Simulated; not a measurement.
Run report: AlH2F3, molecular dynamics (part 1 of 4)

AlH2F3, computed with RKS B3LYP/def2-SVP.

It belongs to a series of runs on one base structure; here: dynamics from the highest image of the converged band. Figures and captions count atoms from 1; the log counts them from 0 in places.

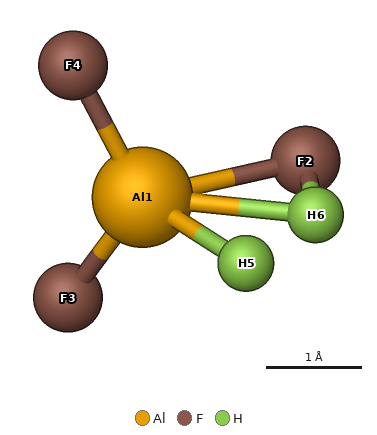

**Figure 1.** The starting structure (ball-and-stick view, seen at a tilt; atoms are numbered from 1 in the order of the input). Sticks mark near contacts.

Input:
```yaml
crystal:
  periodic: [false, false, false]
  atoms:
    - { symbol: Al, position_ang: [0.016362, -0.342089, -0.079013] }
    - { symbol: F, position_ang: [0.019144, -0.042773, 1.779885] }
    - { symbol: F, position_ang: [1.443017, 0.168077, -0.743454] }
    - { symbol: F, position_ang: [-1.44106, 0.099476, -0.725633] }
    - { symbol: H, position_ang: [0.057455, -1.858767, 0.638638] }
    - { symbol: H, position_ang: [0.040982, -1.107423, 1.600776] }
basis:
  gaussian: { orbitals: def2-SVP }
hamiltonian:
  xc: b3lyp
md:
  timestep: 0.5
  n_steps: 200
  ensemble: nve
  temperature: 300.0
  initial_velocities: maxwell_boltzmann
  seed: 4700
```

Command:
```bash
dft run input.yaml --threads 2 --pin off --max-ram 3072MiB --backend cpu --events-out ev --progress --plain --runs-dir out
```

Log:
```
Engine: dft, x86_64-unknown-linux-gnu
Functional definition: B3LYP
  parameter a0 = 0.2
  parameter ax = 0.72
  parameter ac = 0.81
  exchange = (1 - a0 - ax)*slater_x + ax*b88_x + a0*exact_x
  correlation = (1 - ac)*vwn_rpa_c + ac*lyp_c
689 factors; integrals over basis functions are off by at most 3.8e-4 eV
mean field evaluation 1: about -14771.7243 eV, gradient 5.4e1 eV
mean field evaluation 2: about -14763.2589 eV, gradient 9.3e1 eV
mean field evaluation 4: about -14776.1560 eV, gradient 2.5e0 eV
mean field evaluation 8: about -14776.1823 eV, gradient 3.1e-2 eV
mean field -14776.18231194 eV, -543.0146843077 hartree, gradient 8.7e-6 eV, S^2 0.000000; 0 other end points of the search recorded, 0 dependent functions left out
the calculation of the forces begins
reference -14776.18253457 eV, -543.0146924892 hartree; 21, 21 occupied and 49, 49 virtual orbitals, 689 factors
md step     0: t =     0.00 fs  T =   300.0 K  F+E_penalty+E_count = -14776.18231194 eV  E_kin = 0.155112 eV  conserved = -14776.02719994 eV  (23 SCF iters)
these checks for a lower state are left out or cut short: starts, cluster_reference, orbital_swaps, neighbouring_geometries, increment
689 factors; integrals over basis functions are off by at most 3.8e-4 eV
mean field evaluation 16: about -14776.1617 eV, gradient 8.0e-1 eV
mean field -14776.18134249 eV, -543.0146486812 hartree, gradient 4.8e-6 eV, S^2 0.000000; 0 other end points of the search recorded, 0 dependent functions left out
the calculation of the forces begins
reference -14776.18156501 eV, -543.0146568585 hartree; 21, 21 occupied and 49, 49 virtual orbitals, 689 factors
md step     1: t =     0.50 fs  T =   298.1 K  F+E_penalty+E_count = -14776.18134249 eV  E_kin = 0.154142 eV  conserved = -14776.02720011 eV  (26 SCF iters)
[... from here on the SCF iterations and repeated set-up lines of each step are left out, up to the last step ...]
md step     2: t =     1.00 fs  T =   292.9 K  F+E_penalty+E_count = -14776.17862601 eV  E_kin = 0.151437 eV  conserved = -14776.02718940 eV  (26 SCF iters)
md step     3: t =     1.50 fs  T =   284.7 K  F+E_penalty+E_count = -14776.17435497 eV  E_kin = 0.147187 eV  conserved = -14776.02716782 eV  (26 SCF iters)
md step     4: t =     2.00 fs  T =   274.2 K  F+E_penalty+E_count = -14776.16889466 eV  E_kin = 0.141758 eV  conserved = -14776.02713655 eV  (28 SCF iters)
md step     5: t =     2.50 fs  T =   262.4 K  F+E_penalty+E_count = -14776.16276223 eV  E_kin = 0.135664 eV  conserved = -14776.02709823 eV  (28 SCF iters)
md step     6: t =     3.00 fs  T =   250.5 K  F+E_penalty+E_count = -14776.15658594 eV  E_kin = 0.129530 eV  conserved = -14776.02705627 eV  (28 SCF iters)
md step     7: t =     3.50 fs  T =   239.9 K  F+E_penalty+E_count = -14776.15105023 eV  E_kin = 0.124036 eV  conserved = -14776.02701472 eV  (28 SCF iters)
md step     8: t =     4.00 fs  T =   231.8 K  F+E_penalty+E_count = -14776.14683296 eV  E_kin = 0.119856 eV  conserved = -14776.02697715 eV  (28 SCF iters)
md step     9: t =     4.50 fs  T =   227.4 K  F+E_penalty+E_count = -14776.14454699 eV  E_kin = 0.117600 eV  conserved = -14776.02694655 eV  (27 SCF iters)
md step    10: t =     5.00 fs  T =   227.8 K  F+E_penalty+E_count = -14776.14469435 eV  E_kin = 0.117769 eV  conserved = -14776.02692499 eV  (28 SCF iters)
md step    11: t =     5.50 fs  T =   233.5 K  F+E_penalty+E_count = -14776.14763939 eV  E_kin = 0.120728 eV  conserved = -14776.02691145 eV  (28 SCF iters)
md step    12: t =     6.00 fs  T =   245.1 K  F+E_penalty+E_count = -14776.15361111 eV  E_kin = 0.126706 eV  conserved = -14776.02690501 eV  (28 SCF iters)
md step    13: t =     6.50 fs  T =   262.7 K  F+E_penalty+E_count = -14776.16272230 eV  E_kin = 0.135819 eV  conserved = -14776.02690325 eV  (27 SCF iters)
md step    14: t =     7.00 fs  T =   286.4 K  F+E_penalty+E_count = -14776.17500713 eV  E_kin = 0.148104 eV  conserved = -14776.02690356 eV  (28 SCF iters)
md step    15: t =     7.50 fs  T =   316.3 K  F+E_penalty+E_count = -14776.19046340 eV  E_kin = 0.163560 eV  conserved = -14776.02690362 eV  (27 SCF iters)
md step    16: t =     8.00 fs  T =   352.4 K  F+E_penalty+E_count = -14776.20908969 eV  E_kin = 0.182187 eV  conserved = -14776.02690231 eV  (24 SCF iters)
md step    17: t =     8.50 fs  T =   394.6 K  F+E_penalty+E_count = -14776.23090637 eV  E_kin = 0.204006 eV  conserved = -14776.02690018 eV  (27 SCF iters)
md step    18: t =     9.00 fs  T =   443.0 K  F+E_penalty+E_count = -14776.25595228 eV  E_kin = 0.229052 eV  conserved = -14776.02689982 eV  (26 SCF iters)
md step    19: t =     9.50 fs  T =   497.7 K  F+E_penalty+E_count = -14776.28425196 eV  E_kin = 0.257346 eV  conserved = -14776.02690574 eV  (28 SCF iters)
md step    20: t =    10.00 fs  T =   558.6 K  F+E_penalty+E_count = -14776.31575516 eV  E_kin = 0.288831 eV  conserved = -14776.02692373 eV  (28 SCF iters)
md step    21: t =    10.50 fs  T =   625.3 K  F+E_penalty+E_count = -14776.35025931 eV  E_kin = 0.323300 eV  conserved = -14776.02695895 eV  (27 SCF iters)
md step    22: t =    11.00 fs  T =   696.9 K  F+E_penalty+E_count = -14776.38734208 eV  E_kin = 0.360329 eV  conserved = -14776.02701336 eV  (27 SCF iters)
md step    23: t =    11.50 fs  T =   772.2 K  F+E_penalty+E_count = -14776.42634731 eV  E_kin = 0.399266 eV  conserved = -14776.02708134 eV  (28 SCF iters)
md step    24: t =    12.00 fs  T =   849.7 K  F+E_penalty+E_count = -14776.46648285 eV  E_kin = 0.439337 eV  conserved = -14776.02714598 eV  (27 SCF iters)
md step    25: t =    12.50 fs  T =   928.1 K  F+E_penalty+E_count = -14776.50706938 eV  E_kin = 0.479887 eV  conserved = -14776.02718236 eV  (27 SCF iters)
md step    26: t =    13.00 fs  T =  1007.1 K  F+E_penalty+E_count = -14776.54789002 eV  E_kin = 0.520721 eV  conserved = -14776.02716948 eV  (26 SCF iters)
md step    27: t =    13.50 fs  T =  1087.6 K  F+E_penalty+E_count = -14776.58945201 eV  E_kin = 0.562341 eV  conserved = -14776.02711060 eV  (26 SCF iters)
md step    28: t =    14.00 fs  T =  1171.7 K  F+E_penalty+E_count = -14776.63287021 eV  E_kin = 0.605824 eV  conserved = -14776.02704665 eV  (27 SCF iters)
md step    29: t =    14.50 fs  T =  1261.4 K  F+E_penalty+E_count = -14776.67921186 eV  E_kin = 0.652172 eV  conserved = -14776.02703974 eV  (27 SCF iters)
md step    30: t =    15.00 fs  T =  1356.7 K  F+E_penalty+E_count = -14776.72857456 eV  E_kin = 0.701448 eV  conserved = -14776.02712669 eV  (27 SCF iters)
md step    31: t =    15.50 fs  T =  1455.0 K  F+E_penalty+E_count = -14776.77957289 eV  E_kin = 0.752291 eV  conserved = -14776.02728229 eV  (27 SCF iters)
md step    32: t =    16.00 fs  T =  1551.8 K  F+E_penalty+E_count = -14776.82975073 eV  E_kin = 0.802319 eV  conserved = -14776.02743219 eV  (27 SCF iters)
md step    33: t =    16.50 fs  T =  1642.5 K  F+E_penalty+E_count = -14776.87672016 eV  E_kin = 0.849215 eV  conserved = -14776.02750564 eV  (27 SCF iters)
md step    34: t =    17.00 fs  T =  1724.8 K  F+E_penalty+E_count = -14776.91925132 eV  E_kin = 0.891771 eV  conserved = -14776.02748041 eV  (24 SCF iters)
md step    35: t =    17.50 fs  T =  1799.2 K  F+E_penalty+E_count = -14776.95764480 eV  E_kin = 0.930258 eV  conserved = -14776.02738699 eV  (27 SCF iters)
md step    36: t =    18.00 fs  T =  1868.3 K  F+E_penalty+E_count = -14776.99328693 eV  E_kin = 0.966002 eV  conserved = -14776.02728511 eV  (27 SCF iters)
md step    37: t =    18.50 fs  T =  1935.0 K  F+E_penalty+E_count = -14777.02773185 eV  E_kin = 1.000497 eV  conserved = -14776.02723466 eV  (27 SCF iters)
md step    38: t =    19.00 fs  T =  2000.8 K  F+E_penalty+E_count = -14777.06176498 eV  E_kin = 1.034491 eV  conserved = -14776.02727356 eV  (27 SCF iters)
md step    39: t =    19.50 fs  T =  2064.4 K  F+E_penalty+E_count = -14777.09480754 eV  E_kin = 1.067403 eV  conserved = -14776.02740452 eV  (27 SCF iters)
md step    40: t =    20.00 fs  T =  2122.3 K  F+E_penalty+E_count = -14777.12489626 eV  E_kin = 1.097311 eV  conserved = -14776.02758536 eV  (26 SCF iters)
md step    41: t =    20.50 fs  T =  2169.3 K  F+E_penalty+E_count = -14777.14935921 eV  E_kin = 1.121624 eV  conserved = -14776.02773530 eV  (27 SCF iters)
md step    42: t =    21.00 fs  T =  2201.6 K  F+E_penalty+E_count = -14777.16606778 eV  E_kin = 1.138300 eV  conserved = -14776.02776777 eV  (26 SCF iters)
md step    43: t =    21.50 fs  T =  2218.5 K  F+E_penalty+E_count = -14777.17472376 eV  E_kin = 1.147072 eV  conserved = -14776.02765155 eV  (26 SCF iters)
md step    44: t =    22.00 fs  T =  2223.8 K  F+E_penalty+E_count = -14777.17724630 eV  E_kin = 1.149782 eV  conserved = -14776.02746440 eV  (26 SCF iters)
md step    45: t =    22.50 fs  T =  2222.6 K  F+E_penalty+E_count = -14777.17655061 eV  E_kin = 1.149193 eV  conserved = -14776.02735750 eV  (26 SCF iters)
md step    46: t =    23.00 fs  T =  2218.1 K  F+E_penalty+E_count = -14777.17429533 eV  E_kin = 1.146867 eV  conserved = -14776.02742865 eV  (26 SCF iters)
md step    47: t =    23.50 fs  T =  2208.4 K  F+E_penalty+E_count = -14777.16946729 eV  E_kin = 1.141845 eV  conserved = -14776.02762272 eV  (26 SCF iters)
md step    48: t =    24.00 fs  T =  2188.3 K  F+E_penalty+E_count = -14777.15920048 eV  E_kin = 1.131417 eV  conserved = -14776.02778330 eV  (27 SCF iters)
md step    49: t =    24.50 fs  T =  2153.2 K  F+E_penalty+E_count = -14777.14109895 eV  E_kin = 1.113308 eV  conserved = -14776.02779054 eV  (27 SCF iters)
md step    50: t =    25.00 fs  T =  2103.2 K  F+E_penalty+E_count = -14777.11506686 eV  E_kin = 1.087428 eV  conserved = -14776.02763837 eV  (27 SCF iters)
md step    51: t =    25.50 fs  T =  2042.5 K  F+E_penalty+E_count = -14777.08347047 eV  E_kin = 1.056065 eV  conserved = -14776.02740575 eV  (27 SCF iters)
md step    52: t =    26.00 fs  T =  1978.1 K  F+E_penalty+E_count = -14777.04996529 eV  E_kin = 1.022774 eV  conserved = -14776.02719099 eV  (27 SCF iters)
md step    53: t =    26.50 fs  T =  1916.5 K  F+E_penalty+E_count = -14777.01796017 eV  E_kin = 0.990895 eV  conserved = -14776.02706474 eV  (24 SCF iters)
md step    54: t =    27.00 fs  T =  1861.4 K  F+E_penalty+E_count = -14776.98948063 eV  E_kin = 0.962429 eV  conserved = -14776.02705124 eV  (27 SCF iters)
md step    55: t =    27.50 fs  T =  1813.5 K  F+E_penalty+E_count = -14776.96477765 eV  E_kin = 0.937654 eV  conserved = -14776.02712357 eV  (27 SCF iters)
md step    56: t =    28.00 fs  T =  1770.8 K  F+E_penalty+E_count = -14776.94277125 eV  E_kin = 0.915563 eV  conserved = -14776.02720790 eV  (27 SCF iters)
md step    57: t =    28.50 fs  T =  1731.1 K  F+E_penalty+E_count = -14776.92223051 eV  E_kin = 0.895022 eV  conserved = -14776.02720814 eV  (27 SCF iters)
md step    58: t =    29.00 fs  T =  1694.6 K  F+E_penalty+E_count = -14776.90325140 eV  E_kin = 0.876188 eV  conserved = -14776.02706335 eV  (27 SCF iters)
md step    59: t =    29.50 fs  T =  1665.9 K  F+E_penalty+E_count = -14776.88813000 eV  E_kin = 0.861314 eV  conserved = -14776.02681605 eV  (27 SCF iters)
md step    60: t =    30.00 fs  T =  1651.8 K  F+E_penalty+E_count = -14776.88065018 eV  E_kin = 0.854032 eV  conserved = -14776.02661785 eV  (26 SCF iters)
md step    61: t =    30.50 fs  T =  1657.8 K  F+E_penalty+E_count = -14776.88378847 eV  E_kin = 0.857168 eV  conserved = -14776.02662057 eV  (27 SCF iters)
md step    62: t =    31.00 fs  T =  1683.9 K  F+E_penalty+E_count = -14776.89748427 eV  E_kin = 0.870651 eV  conserved = -14776.02683285 eV  (27 SCF iters)
md step    63: t =    31.50 fs  T =  1724.1 K  F+E_penalty+E_count = -14776.91851754 eV  E_kin = 0.891407 eV  conserved = -14776.02711017 eV  (27 SCF iters)
md step    64: t =    32.00 fs  T =  1770.3 K  F+E_penalty+E_count = -14776.94263116 eV  E_kin = 0.915339 eV  conserved = -14776.02729200 eV  (26 SCF iters)
md step    65: t =    32.50 fs  T =  1817.3 K  F+E_penalty+E_count = -14776.96695253 eV  E_kin = 0.939631 eV  conserved = -14776.02732179 eV  (27 SCF iters)
md step    66: t =    33.00 fs  T =  1863.8 K  F+E_penalty+E_count = -14776.99091172 eV  E_kin = 0.963659 eV  conserved = -14776.02725300 eV  (27 SCF iters)
md step    67: t =    33.50 fs  T =  1911.5 K  F+E_penalty+E_count = -14777.01548576 eV  E_kin = 0.988303 eV  conserved = -14776.02718252 eV  (27 SCF iters)
md step    68: t =    34.00 fs  T =  1962.2 K  F+E_penalty+E_count = -14777.04171563 eV  E_kin = 1.014526 eV  conserved = -14776.02718918 eV  (27 SCF iters)
md step    69: t =    34.50 fs  T =  2015.6 K  F+E_penalty+E_count = -14777.06944645 eV  E_kin = 1.042141 eV  conserved = -14776.02730594 eV  (27 SCF iters)
md step    70: t =    35.00 fs  T =  2068.1 K  F+E_penalty+E_count = -14777.09678700 eV  E_kin = 1.069274 eV  conserved = -14776.02751312 eV  (28 SCF iters)
md step    71: t =    35.50 fs  T =  2113.4 K  F+E_penalty+E_count = -14777.12043451 eV  E_kin = 1.092694 eV  conserved = -14776.02774014 eV  (23 SCF iters)
md step    72: t =    36.00 fs  T =  2144.8 K  F+E_penalty+E_count = -14777.13681294 eV  E_kin = 1.108929 eV  conserved = -14776.02788347 eV  (26 SCF iters)
md step    73: t =    36.50 fs  T =  2158.1 K  F+E_penalty+E_count = -14777.14369258 eV  E_kin = 1.115837 eV  conserved = -14776.02785520 eV  (27 SCF iters)
md step    74: t =    37.00 fs  T =  2154.3 K  F+E_penalty+E_count = -14777.14149531 eV  E_kin = 1.113838 eV  conserved = -14776.02765728 eV  (27 SCF iters)
md step    75: t =    37.50 fs  T =  2138.7 K  F+E_penalty+E_count = -14777.13319101 eV  E_kin = 1.105774 eV  conserved = -14776.02741670 eV  (27 SCF iters)
md step    76: t =    38.00 fs  T =  2117.9 K  F+E_penalty+E_count = -14777.12234517 eV  E_kin = 1.095038 eV  conserved = -14776.02730723 eV  (27 SCF iters)
md step    77: t =    38.50 fs  T =  2094.9 K  F+E_penalty+E_count = -14777.11055304 eV  E_kin = 1.083161 eV  conserved = -14776.02739203 eV  (26 SCF iters)
md step    78: t =    39.00 fs  T =  2067.5 K  F+E_penalty+E_count = -14777.09651891 eV  E_kin = 1.068957 eV  conserved = -14776.02756207 eV  (27 SCF iters)
md step    79: t =    39.50 fs  T =  2030.8 K  F+E_penalty+E_count = -14777.07764675 eV  E_kin = 1.049999 eV  conserved = -14776.02764798 eV  (27 SCF iters)
md step    80: t =    40.00 fs  T =  1982.4 K  F+E_penalty+E_count = -14777.05256600 eV  E_kin = 1.025001 eV  conserved = -14776.02756535 eV  (27 SCF iters)
md step    81: t =    40.50 fs  T =  1924.6 K  F+E_penalty+E_count = -14777.02245633 eV  E_kin = 0.995103 eV  conserved = -14776.02735362 eV  (26 SCF iters)
md step    82: t =    41.00 fs  T =  1863.3 K  F+E_penalty+E_count = -14776.99052142 eV  E_kin = 0.963405 eV  conserved = -14776.02711633 eV  (27 SCF iters)
md step    83: t =    41.50 fs  T =  1805.4 K  F+E_penalty+E_count = -14776.96041646 eV  E_kin = 0.933465 eV  conserved = -14776.02695127 eV  (28 SCF iters)
md step    84: t =    42.00 fs  T =  1755.7 K  F+E_penalty+E_count = -14776.93469840 eV  E_kin = 0.907785 eV  conserved = -14776.02691368 eV  (28 SCF iters)
md step    85: t =    42.50 fs  T =  1715.4 K  F+E_penalty+E_count = -14776.91394221 eV  E_kin = 0.886940 eV  conserved = -14776.02700172 eV  (28 SCF iters)
md step    86: t =    43.00 fs  T =  1681.9 K  F+E_penalty+E_count = -14776.89676457 eV  E_kin = 0.869606 eV  conserved = -14776.02715895 eV  (27 SCF iters)
md step    87: t =    43.50 fs  T =  1650.7 K  F+E_penalty+E_count = -14776.88074193 eV  E_kin = 0.853456 eV  conserved = -14776.02728608 eV  (26 SCF iters)
md step    88: t =    44.00 fs  T =  1618.2 K  F+E_penalty+E_count = -14776.86397152 eV  E_kin = 0.836688 eV  conserved = -14776.02728354 eV  (27 SCF iters)
md step    89: t =    44.50 fs  T =  1584.9 K  F+E_penalty+E_count = -14776.84657130 eV  E_kin = 0.819448 eV  conserved = -14776.02712364 eV  (24 SCF iters)
md step    90: t =    45.00 fs  T =  1555.2 K  F+E_penalty+E_count = -14776.83101959 eV  E_kin = 0.804114 eV  conserved = -14776.02690590 eV  (28 SCF iters)
md step    91: t =    45.50 fs  T =  1535.3 K  F+E_penalty+E_count = -14776.82060487 eV  E_kin = 0.793800 eV  conserved = -14776.02680514 eV  (27 SCF iters)
md step    92: t =    46.00 fs  T =  1527.7 K  F+E_penalty+E_count = -14776.81682392 eV  E_kin = 0.789905 eV  conserved = -14776.02691854 eV  (27 SCF iters)
md step    93: t =    46.50 fs  T =  1529.5 K  F+E_penalty+E_count = -14776.81796459 eV  E_kin = 0.790799 eV  conserved = -14776.02716579 eV  (26 SCF iters)
md step    94: t =    47.00 fs  T =  1533.6 K  F+E_penalty+E_count = -14776.82027705 eV  E_kin = 0.792908 eV  conserved = -14776.02736911 eV  (28 SCF iters)
md step    95: t =    47.50 fs  T =  1534.1 K  F+E_penalty+E_count = -14776.82060868 eV  E_kin = 0.793197 eV  conserved = -14776.02741190 eV  (27 SCF iters)
md step    96: t =    48.00 fs  T =  1529.7 K  F+E_penalty+E_count = -14776.81821146 eV  E_kin = 0.790906 eV  conserved = -14776.02730502 eV  (27 SCF iters)
md step    97: t =    48.50 fs  T =  1523.1 K  F+E_penalty+E_count = -14776.81465303 eV  E_kin = 0.787511 eV  conserved = -14776.02714248 eV  (27 SCF iters)
md step    98: t =    49.00 fs  T =  1519.0 K  F+E_penalty+E_count = -14776.81241175 eV  E_kin = 0.785385 eV  conserved = -14776.02702646 eV  (27 SCF iters)
md step    99: t =    49.50 fs  T =  1520.7 K  F+E_penalty+E_count = -14776.81327447 eV  E_kin = 0.786254 eV  conserved = -14776.02702072 eV  (27 SCF iters)
md step   100: t =    50.00 fs  T =  1528.3 K  F+E_penalty+E_count = -14776.81730517 eV  E_kin = 0.790170 eV  conserved = -14776.02713541 eV  (27 SCF iters)
md step   101: t =    50.50 fs  T =  1538.3 K  F+E_penalty+E_count = -14776.82268839 eV  E_kin = 0.795365 eV  conserved = -14776.02732353 eV  (27 SCF iters)
md step   102: t =    51.00 fs  T =  1545.3 K  F+E_penalty+E_count = -14776.82649000 eV  E_kin = 0.798998 eV  conserved = -14776.02749179 eV  (28 SCF iters)
md step   103: t =    51.50 fs  T =  1544.6 K  F+E_penalty+E_count = -14776.82613727 eV  E_kin = 0.798602 eV  conserved = -14776.02753527 eV  (28 SCF iters)
md step   104: t =    52.00 fs  T =  1534.9 K  F+E_penalty+E_count = -14776.82101927 eV  E_kin = 0.793613 eV  conserved = -14776.02740583 eV  (29 SCF iters)
md step   105: t =    52.50 fs  T =  1520.1 K  F+E_penalty+E_count = -14776.81314597 eV  E_kin = 0.785967 eV  conserved = -14776.02717859 eV  (28 SCF iters)
md step   106: t =    53.00 fs  T =  1506.5 K  F+E_penalty+E_count = -14776.80595218 eV  E_kin = 0.778926 eV  conserved = -14776.02702623 eV  (27 SCF iters)
md step   107: t =    53.50 fs  T =  1498.2 K  F+E_penalty+E_count = -14776.80171008 eV  E_kin = 0.774632 eV  conserved = -14776.02707762 eV  (24 SCF iters)
md step   108: t =    54.00 fs  T =  1493.8 K  F+E_penalty+E_count = -14776.79964822 eV  E_kin = 0.772359 eV  conserved = -14776.02728902 eV  (27 SCF iters)
```

Cost: the B3LYP/def2-SVP dynamics run behind this (6 atoms in its input) needed 1.9 min on 2 threads of Intel Xeon 6975P-C (Granite Rapids), with a peak memory of 0.13 GiB. The host was shared, so the time is rough. The program was a development build.
